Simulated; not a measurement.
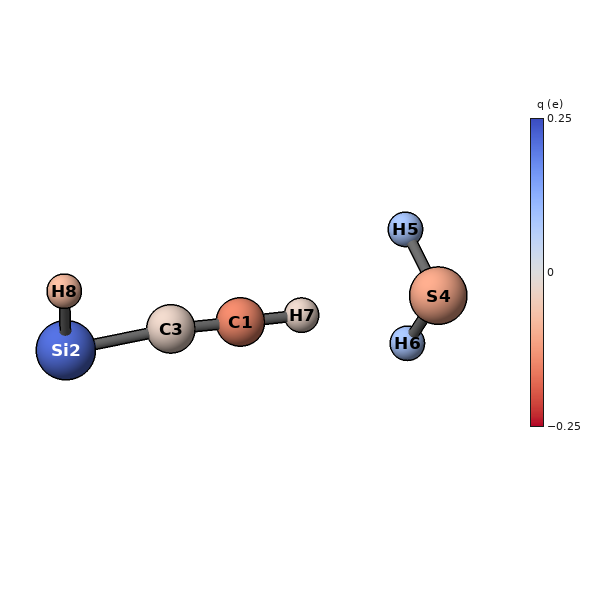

Atoms are coloured by their Mulliken charges. Computed geometry: PBE-D4/def2-SVP optimisation. No frequency run is at hand to confirm it as a minimum. Method: RKS PBE-D4/def2-SVP.

Question: Which atom carries the highest charge (most positive or least negative)?

Answer: Si2 (0.21 e).

Question: And the lowest?

Answer: C1 (−0.14 e).

List the Mulliken charges.

| atom | value (e) |
| --- | --- |
| C1 | −0.14 |
| Si2 | 0.21 |
| C3 | −0.03 |
| S4 | −0.11 |
| H5 | 0.08 |
| H6 | 0.09 |
| H7 | −0.03 |
| H8 | −0.08 |

Mulliken values depend strongly on the basis set and can even reverse the polarity of a bond.

The run behind this (8 atoms in its input) took 60 s (wall time) on 2 threads of Arm Neoverse V2. The host was shared with other jobs. The program was a development build.
